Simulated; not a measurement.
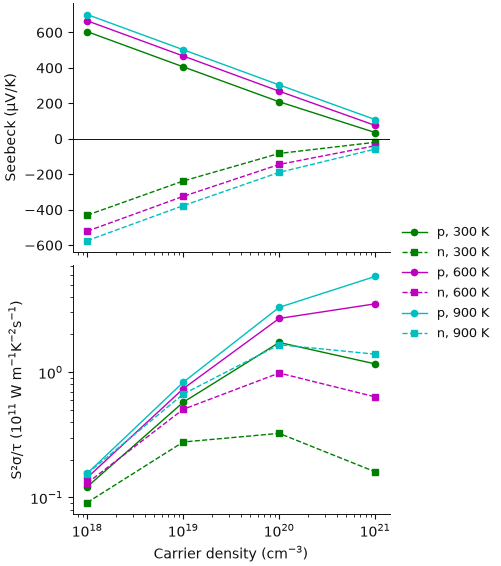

Seebeck coefficient and power factor over the relaxation time against doping (rigid bands, constant relaxation time, mean of three directions).

The material is Li₂IF, space group R-3m (No. 166), 4 atoms in the cell.

DFT PBE, scalar-relativistic, plane waves, PAW, no spin polarisation, 9×9×9 k mesh, 420 eV cutoff.

> What are the Seebeck coefficients at 300 K and 10¹⁹ cm⁻³, and what do they say about the bands?

At 300 K and 10¹⁹ cm⁻³ the Seebeck coefficient is 406 μV/K for holes and −238 μV/K for electrons; the larger size for holes shows the larger density-of-states mass of the valence band.

> How does the Seebeck coefficient move with doping and temperature?

At 300 K it goes from 604 to 36 μV/K for holes and from −431 to −20 μV/K for electrons between 10¹⁸ cm⁻³ and 10²¹ cm⁻³, so its size falls as carriers are added. At 10¹⁹ cm⁻³ the hole value goes from 406 to 503 μV/K on heating to 900 K.

> Which case has the largest power factor over τ?

The largest power factor over τ is for p type at 10²¹ cm⁻³ and 900 K, about 5.8 × 10¹¹ W m⁻¹ K⁻² s⁻¹.

The bands are interpolated from a finite k mesh, so the values are approximate.

Time and hardware: the run behind this (4 atoms in its input, 3 SCF iterations) took 15 min on one thread (processor not recorded). The program was a development build.
